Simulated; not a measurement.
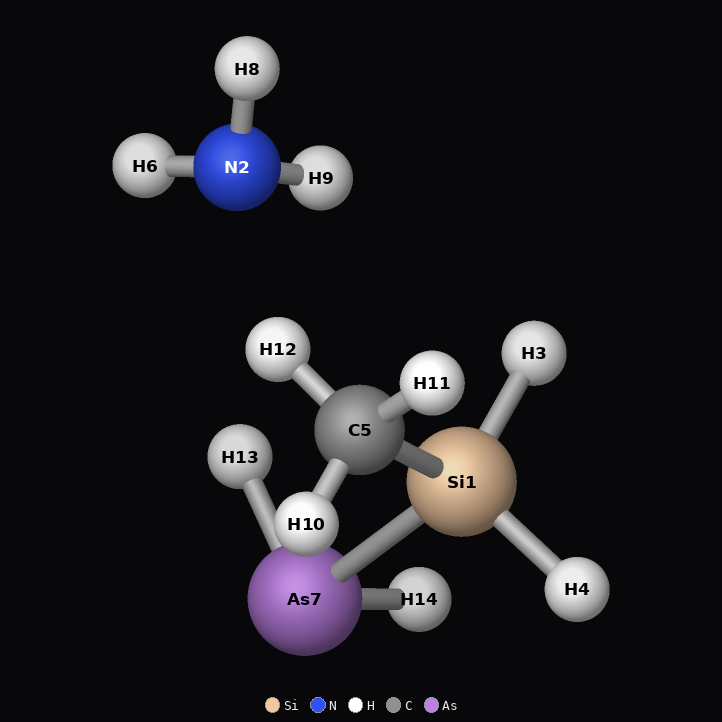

Numbered structure. Computed geometry: PBE0-D4/def2-TZVP optimisation.

> Describe the coordination of atom 5.

C5 has 4 neighbours (Si1 at 1.87, H10 at 1.09, H11 at 1.09, H12 at 1.09 Å); the arrangement is tetrahedral.

> How are the neighbours of atom 2 arranged?

N2 has 3 neighbours (H6 at 1.01, H8 at 1.01, H9 at 1.01 Å); the arrangement is trigonal pyramidal.

> How are the neighbours of atom 1 arranged?

Si1 has 4 neighbours (H3 at 1.49, H4 at 1.49, C5 at 1.87, As7 at 2.37 Å); the arrangement is tetrahedral.

> Describe the coordination of atom 7.

As7 has 3 neighbours (Si1 at 2.37, H13 at 1.52, H14 at 1.52 Å); the arrangement is trigonal pyramidal.

Time and hardware: the PBE0-D4/def2-TZVP run behind this (14 atoms in its input) took 75 s of wall time on 8 threads of Arm Neoverse V2. The host was shared, and the program was a development build.
